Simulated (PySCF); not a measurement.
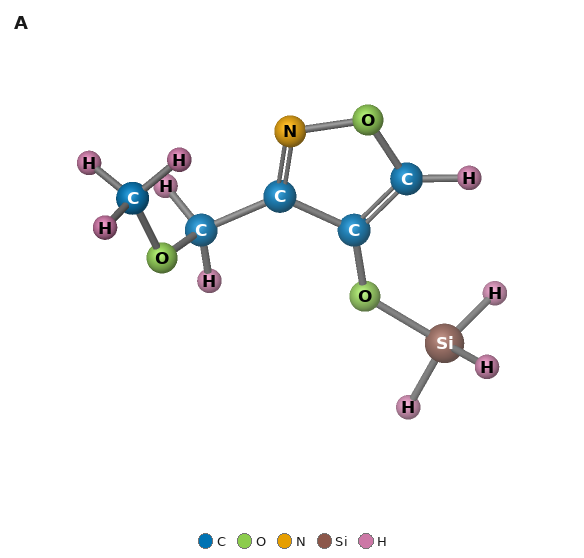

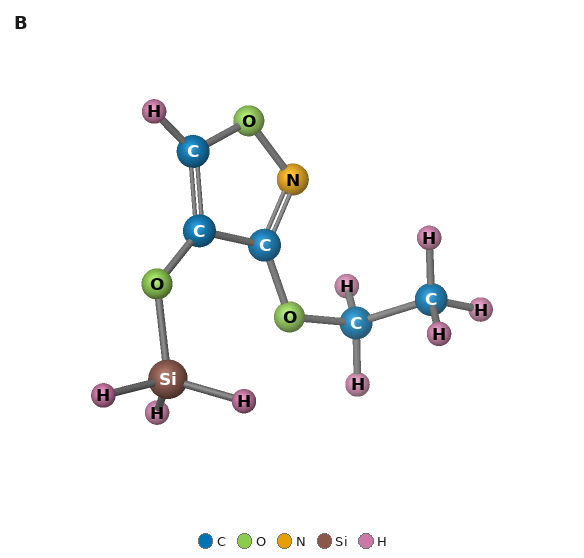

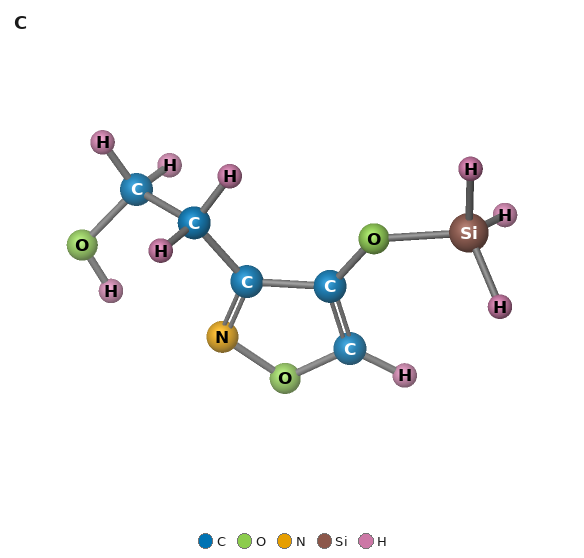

3 stationary structures of one formula. Geometries: GFN2-xTB. Electronic energies: PBE0/pcSseg-1 (PySCF 2.14.0), without zero-point energy. No frequency run is at hand to confirm each as a minimum. Each is one conformer, not always the lowest.

### Rank them by energy, lowest first.

C is lowest; B lies 0.229 eV above it, A lies 0.600 eV above it. A is `COCc1nocc1O[SiH3]`, B is `CCOc1nocc1O[SiH3]`, C is `OCCc1nocc1O[SiH3]`.

The geometry is semi-empirical. Around Si such bond lengths and angles can be off by a tenth of an ångström or more and by several degrees, and values that hang on the shape move with them.

Timing: 3 timed runs behind this (PBE0/pcSseg-1 NMR shielding; inputs of 19 atoms) took 85 s to 1.7 min of wall time each, on one thread of Arm Neoverse N1. The hosts were shared with other jobs, which can slow a run.
